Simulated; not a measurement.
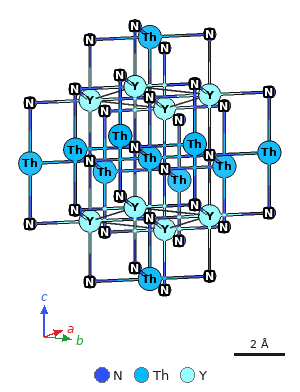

Starting structure of crystalline YThN2 (built on the YThN2-type type). A ball-and-stick model of the cell of the calculation, seen from a free direction.

The calculation used DFT LDA, scalar-relativistic, plane waves, PAW.

The input:
```yaml
crystal:
  lattice:
    - [3.5220334605, 0.0, 0.0]
    - [0.0, 3.5220334605, 0.0]
    - [0.0, 0.0, 4.979438082]
  atoms:
    - { symbol: "N", position: [0.0, 0.0, 0.5] }
    - { symbol: "N", position: [0.5, 0.5, 0.0] }
    - { symbol: Th, position: [0.5, 0.5, 0.5] }
    - { symbol: "Y", position: [0.0, 0.0, 0.0] }
basis:
  ecutwfc: 420
  ecutrho_ratio: 4
kpoints:
  mp_grid: { grid: [10, 10, 6] }
hamiltonian:
  xc: lda
scf:
  occupations: { method: gaussian, width: 0.05 }
output:
  forces: true
  stress: true
  eigenvalues: true
relax:
  f_tol: 0.01
  max_steps: 40
  cell: { stress_tol: 0.1, fix: [volume] }
```

Command:
```bash
dft run input.yaml --threads 4 --pin off --max-ram 4096MiB --backend cpu --events-out ev --progress --plain --runs-dir out
```

**Where does the relaxation end?**

After 2 accepted moves (3 points after the start) the energy has fallen by 0.8 meV per atom. All forces vanish by symmetry, so only the cell relaxes. Pressure: −0.01 GPa at the start and 0.01 GPa at the end. The SCF was repeated once at an unchanged geometry on a basis and grid sized afresh for the cell, which shifted the energy by less than 0.05 meV per atom at most. The atoms keep their places relative to the cell (all moves are under 0.005 Å). The drawn cell changes at constant volume: a = b 3.522 → 3.533 Å (+0.3 %), c 4.979 → 4.948 Å (−0.6 %). Some distances before and after: N1–Y4 2.490 → 2.474 Å, N2–Th3 2.490 → 2.474 Å, Th3–Th3 3.522 → 3.533 Å, Y4–Y4 3.522 → 3.533 Å. The space group stays P4/mmm (No. 123).

The LDA fixed-volume relaxation behind this (4 atoms in its input) took 13 s of wall time on 4 threads (processor not recorded). The program was a development build.
